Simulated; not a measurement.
```xyz
8
charge 0, multiplicity 1
C     0.4473   -0.3551    1.4057
Ga   -0.1860   -0.9758   -0.1546
O    -0.0354    0.8767   -1.3025
H     0.0305    1.5142   -0.5800
H     1.0292    0.5610    1.4566
H    -0.8216    1.1080   -1.8067
H    -0.9497   -1.7989   -1.2099
H     0.5067   -0.9799    2.2890
```

Work out the structure from the coordinates.

Formula CH5GaO. This geometry has C1 symmetry. Coordination: 1 C trigonal planar; 1 Ga T-shaped; 1 O trigonal pyramidal.

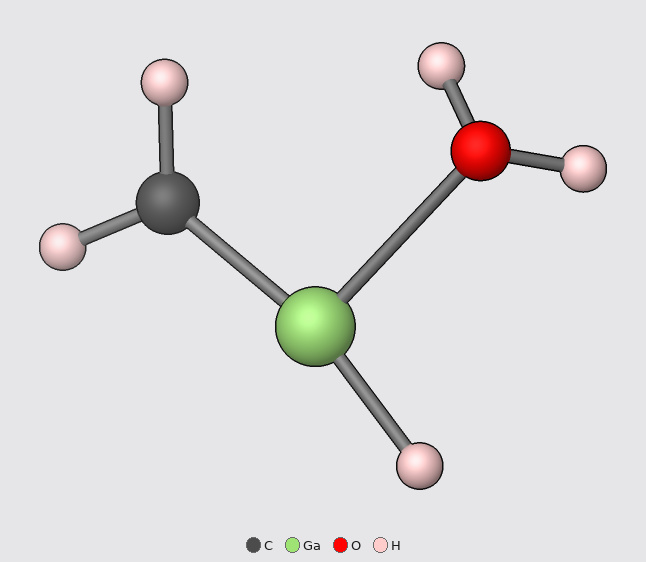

(Drawn from a calculation with the program.)

A run of the PBE0-D4/def2-TZVPP calculation behind this (8 atoms in its input) needed 3 s of wall time on 2 threads of Intel Xeon Platinum 8259CL. The host was shared with other jobs. The program was a development build.
